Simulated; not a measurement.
# The potential step between two gates: puckered SnS bilayer, AB

Two oppositely charged gates put a neutral stack in a displacement field D. The voltage between them is D/ε₀ times an electrical distance, shorter than the real one because the stack screens.

**Method.** Plane waves with PAW datasets (the program's set soft_2), PBE-D3(BJ); isolated slab, charged sheets 5 Å from the outer atoms behind model barriers, atoms held. Voltages count from the uncharged case.

```
  run  D/ε₀ (V/nm)  step in an electron's potential, upper less lower gate (eV)
run 1       −1.810                                                       −1.439
run 2        0.000                                                        0.000
run 3        0.905                                                        0.720
run 4        1.810                                                        1.439
run 5        2.714                                                        2.159
run 6        3.619                                                            ?
```

**Question.** What value belongs in the row marked “?”, and how far can the other rows tell?

A least-squares line through the 5 rows shown has slope 0.7952 and intercept 0.0002; no row lies more than 0.001 eV off it. The size of the slope, 0.795 nm, is the electrical distance; the sheets are 1.854 nm apart, and screening reaches beyond the outer atoms. At 3.619 it gives 0.7952 × 3.619 + 0.0002 = 2.878 eV, beyond the rows fitted. Rounding and scatter of the rows alone allow about ±0.001 eV there.

The run itself gives 2.878 eV: a miss of 0.000 eV, or 0.0 % of the value. Screening stays linear to within 1 % over this range.

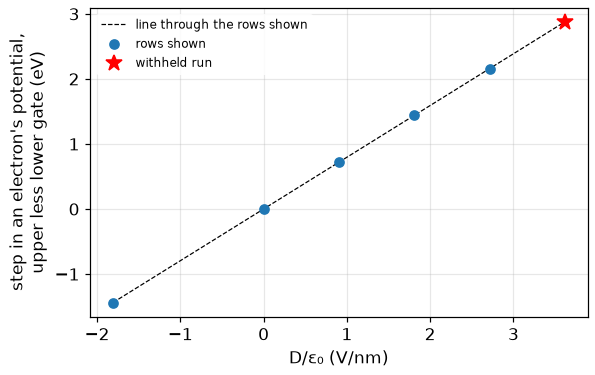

The fit and the withheld run.

**Limits.** The gates are model sheets, not atoms.

Measured cost of this study's runs, whether or not they are used above (PBE-D3(BJ), SnS, 8 atoms, cutoff 420 eV), all on 4 threads of Intel Xeon Platinum 8488C (Sapphire Rapids), shared host:

| run | k-mesh | runs | wall time |
| --- | --- | --- | --- |
| cell relaxation | 8×8×1 | 1 | 4 min |
| SCF, bands and DOS | 18×18×1 | 3 | 2.5 to 3 min each |
| SCF and bands | 18×18×1 | 3 | 2.6 to 2.7 min each |

[Logs are printed without paths, hosts, clocks, repeated set-up lines and the standing remarks that a program may print on its own settings, such as how far it seeks lower states.]
